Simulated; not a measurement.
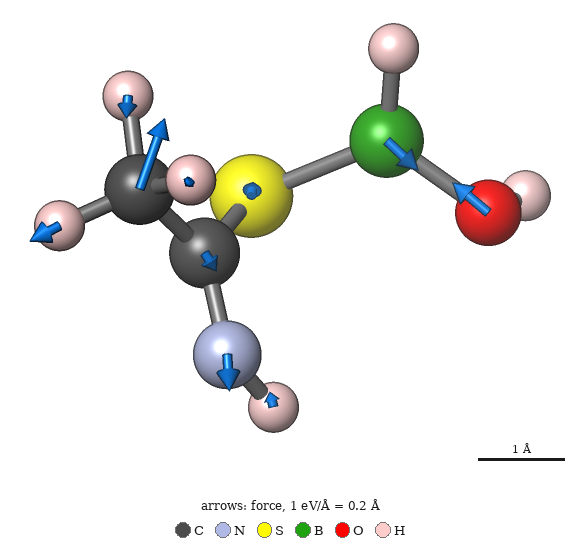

Starting geometry of C$_{2}$H$_{6}$BNOS (coarse preliminary run) with the computed forces as blue arrows. The picture is a ball-and-stick view, seen at a tilt.

The start comes from a force field.

The calculation used RKS PBE-D4/def2-SVP. (force threshold 0.03 eV/Å; at most 200 steps)

### What follows when this structure is relaxed?

It isn't relaxed: the largest force vector, on a C atom, is 4.48 eV/Å. The final displacements have little in common with the starting forces (cosine between the two patterns 0.08). The S atom moves most after the best rigid fit: 1.53 Å. Largest moves by element: S 1.53 Å, O 1.31 Å, H 1.12 Å, N 0.99 Å, C 0.39 Å, B 0.26 Å. Among the contacts that change: B–O 1.468 → 1.361 Å, C–H 1.051 → 1.105 Å, C–H 1.160 → 1.108 Å, C–C 1.466 → 1.501 Å. Among the angles between lasting bonds that change: C–S–B 93.7° → 109.0°, C–N–H 123.3° → 112.0°, B–O–H 105.8° → 114.1°. Among other motions, groups turn about B–O by about 90°, B–S by about 85°, C–S by about 85°. The energy falls by 167.6 kJ/mol in 33 accepted moves (35 points after the start). Largest force component: 3.7 eV/Å at the start, 0.021 eV/Å at the end. The line search rejected the trial steps at points 29, 34 of the run, counted from 0. The forces were under the threshold at step 31 (counted from 0), but the run went on from there.

Cost: the run behind this (12 atoms in its input) took 55 s on 4 threads of Arm Neoverse V1. Command: `dft run in.yaml --threads 4 --pin off --events-out ev --progress --plain --max-ram 10444MiB`. The host was shared with other jobs. The program was a development build.
